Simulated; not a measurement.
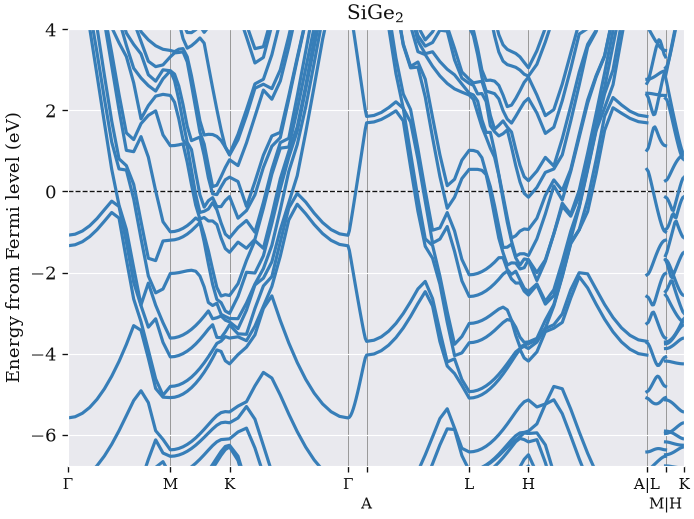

Band structure. Energies are counted from the Fermi level.

Question: What lattice type does the k path imply?

Answer: A hexagonal (primitive) lattice: the path Γ–M–K–Γ–A–L–H–A|L–M|H–K runs through the special points of its Brillouin zone.

This input was run:

```
crystal:
  lattice:
    - [2.9623002067, 0.0, 0.0]
    - [-1.4811501034, 2.5654272326, 0.0]
    - [0.0, 0.0, 14.1292255343]
  atoms:
    - { symbol: Si, position: [0.6666666667, 0.3333333333, 0.3372407285] }
    - { symbol: Si, position: [0.6666666667, 0.3333333333, 0.6627592715] }
    - { symbol: Ge, position: [0.3333333333, 0.6666666667, 0.820916065] }
    - { symbol: Ge, position: [0.3333333333, 0.6666666667, 0.179083935] }
    - { symbol: Ge, position: [0.3333333333, 0.6666666667, 0.5] }
    - { symbol: Ge, position: [0.6666666667, 0.3333333333, 0.0] }
basis:
  ecutwfc: 420
kpoints:
  mp_grid: { grid: [12, 12, 4] }
  band_path:
    path:
      - [[0.0, 0.0, 0.0], [0.5, 0.0, 0.0], [0.33333333, 0.33333333, 0.0], [0.0, 0.0, 0.0], [0.0, 0.0, 0.5], [0.5, 0.0, 0.5], [0.33333333, 0.33333333, 0.5], [0.0, 0.0, 0.5]]
      - [[0.5, 0.0, 0.5], [0.5, 0.0, 0.0]]
      - [[0.33333333, 0.33333333, 0.5], [0.33333333, 0.33333333, 0.0]]
    npoints: 14
hamiltonian:
  xc: pbe
scf:
  occupations: { method: gaussian, width: 0.1 }
  n_extra_bands: 15
output:
  forces: true
  stress: true
  eigenvalues: true
  populations: true
  dos: { projected: true, de: 0.02, nscf_kmesh: { grid: [15, 15, 5] } }
  bader: true
  write_density: true
  write_potential: true
  elf: true
  volumetric_format: npy
```

Run as:
```bash
dft run input.yaml --threads 1 --pin off --max-ram 2560MiB --backend cpu --events-out ev --progress --plain --runs-dir out
```

Question: Is there a gap at the Fermi level?

Answer: A metal: 9 bands cross the Fermi level along this path.

Question: On which lines of the path do bands cross the Fermi level?

Answer: Bands cross the Fermi level on every line of the path.

The structure is an invented one, so it need not be a known or stable phase.

Run time: the PBE single point behind this (6 atoms in its input) took 4.4 min of wall time on one thread of AMD EPYC 7571, with a peak memory of 0.69 GiB. The host was shared with other jobs. The program was a development build.
